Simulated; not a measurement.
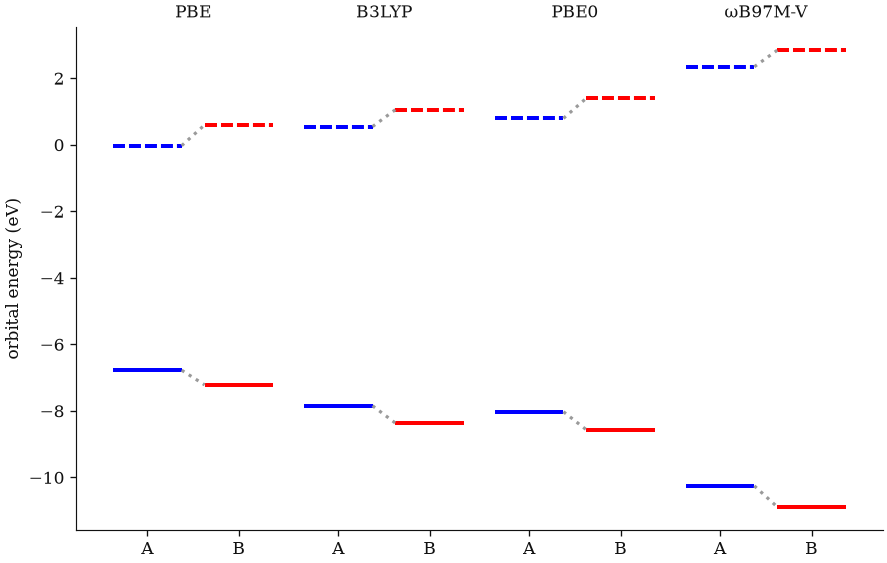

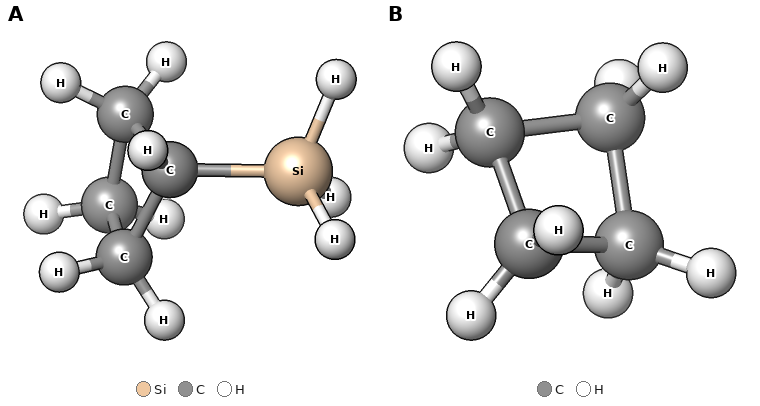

One change: A, C₄H₁₀Si (SMILES [SiH3]C1CCC1), becomes B, C₄H₈ (SMILES C1CCC1). SiH₃ on C is replaced by H. HOMO (solid) and LUMO (dashed) computed in def2-TZVPP at PBE0-D4/def2-TZVP geometries, both minima by their frequencies, gas phase. Empty levels above zero depend strongly on the basis.

Q: What does the change do to HOMO and LUMO?

A: PBE: the HOMO falls by 0.44 eV, the LUMO rises by 0.62 eV, and the separation goes from 6.75 to 7.81 eV. B3LYP: the HOMO falls by 0.52 eV, the LUMO rises by 0.51 eV, and the separation goes from 8.39 to 9.43 eV. PBE0: the HOMO falls by 0.54 eV, the LUMO rises by 0.61 eV, and the separation goes from 8.82 to 9.97 eV. ωB97M-V: the HOMO falls by 0.63 eV, the LUMO rises by 0.50 eV, and the separation goes from 12.60 to 13.73 eV.

Q: Do the functionals agree on the effect?

A: They agree on the direction for both levels; the HOMO shift lies between −0.63 and −0.44 eV and the LUMO shift between 0.50 and 0.62 eV, while the separations themselves differ by up to 5.9 eV between functionals.

Note: one conformer of each flexible molecule.
